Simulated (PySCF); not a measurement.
## Run report: C2H3F3 (charge +1), single-point calculation

System: C2H3F3, charge +1, multiplicity 2.
Method: SVWN5/def2-SVP, UKS (PySCF 2.14.0).

The geometry is that of the parent species in another charge or spin state. The geometry comes from this level: PBE0-D4/def2-TZVP.

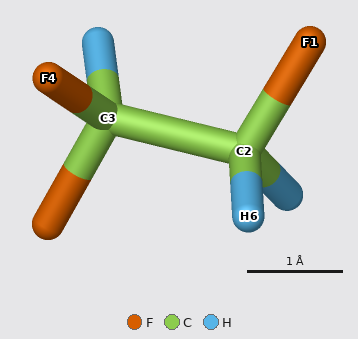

Figure 1. The structure (stick view, seen at a tilt; atoms are numbered from 1 in the order of the input). Bond lengths as drawn: C–C 1.51 Å, C–F 1.35 to 1.37 Å and C–H 1.09 Å.

Input file (input.py)
```python
from pyscf import gto, dft

mol = gto.M(
    atom='''
F     -2.159579    -1.286903     2.197940
C     -0.355646     0.368686     1.345107
C      0.326734    -0.287994    -1.344162
F      1.557512    -2.524296    -1.429578
F      1.911836     1.518584    -2.234034
H      1.326021     0.224688     2.536957
H     -1.112104     2.289403     1.412192
H     -1.320541    -0.410071    -2.589870
''',
    unit='bohr',
    max_memory=1860,
    charge=1,
    basis='def2-svp',
    spin=1,
    verbose=3,
)

myscf = dft.UKS(mol, xc='svwn')
myscf.grids.level = 5
myscf.conv_tol = 1e-10
myscf.kernel()
if not myscf.converged:
    myscf = myscf.newton().run(myscf.mo_coeff, myscf.mo_occ)

energy = myscf.e_tot
print('Final energy', energy)
```

Run on 1 thread of Arm Neoverse V1, 24 GiB of memory available, shared host.

Launched with:
```bash
OMP_NUM_THREADS=1 python input.py
```

What the program printed
```
[file] SyntaxWarning: invalid escape sequence '\W'
  S = {(paw_set(r)[0], bool(re.search(r"spin_orbit\W+true|paw_fr", str((r.get("files") or {}).get("input") or "")) or re.search("(?i)spin.orbit\W+(value\W+)?(true|yes)|value\W+spin-orbit", json.dumps(r.get("inputs"), default=str)))) for r in records}

WARN: HOMO -0.341466152358337 >= LUMO -0.341466152358337

converged SCF energy = -374.20526487997  <S^2> = 0.75051357  2S+1 = 2.0005135
Final energy -374.2052648799704
```

Key numbers

| quantity | value |
| --- | --- |
| outcome | converged |
| total energy | −374.205265 hartree |
| basis functions | 85 |
| ⟨S²⟩ | 0.751 |
| wall time | 26 s |
| peak memory | 0.28 GiB |

Further notes kept with the run: dipole of an ion depends on the origin.
